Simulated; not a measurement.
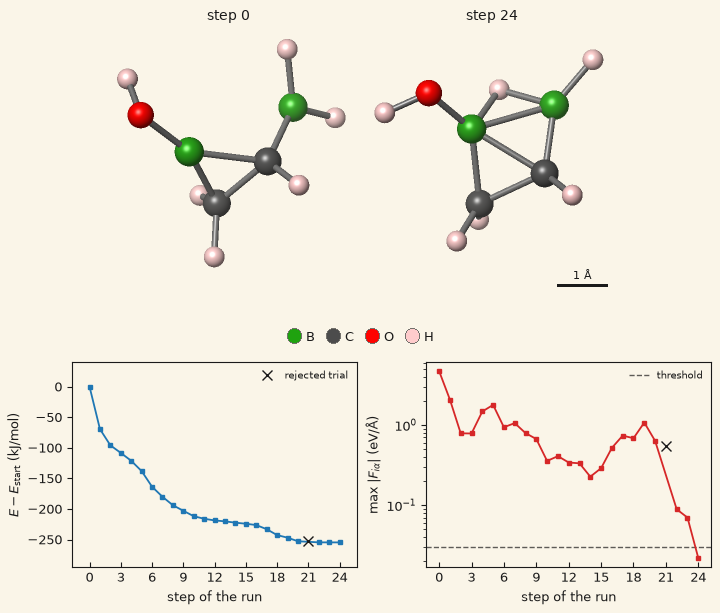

First and last geometry of a relaxation of C₂H₆B₂O (coarse preliminary run), with the history of the run. The picture is a ball-and-stick view, seen at a tilt.

The start comes from a force field.

Computed with an electronic-structure code, RKS PBE-D4/def2-SVP. Set-up: force threshold 0.03 eV/Å; at most 200 steps.

> Did the run converge, and what did it change?

It converged. The atom that moves furthest after the best rigid fit is an H atom (2.14 Å). By element the largest moves are H 2.14 Å, O 0.93 Å, B 0.87 Å, C 0.38 Å. Some distances before and after: B–H 3.756 → 1.433 Å, B–B 2.663 → 1.776 Å, B–H 1.221 → 1.324 Å, B–O 1.475 → 1.380 Å. New bonds form: B–H (3.76 → 1.43 Å). Bond angles that change, for instance: B–C–B 113.9° → 67.1°, C–B–O 159.1° → 135.7°, C–B–H 121.4° → 139.6°. After 23 accepted moves (24 points after the start) the energy has fallen by 254.7 kJ/mol. Largest force component: 4.7 eV/Å at the start, 0.022 eV/Å at the end. The line search rejected the trial step at point 21 of the run, counted from 0. Cost: 37 s on 2 threads of Arm Neoverse V2, with other jobs on the host.
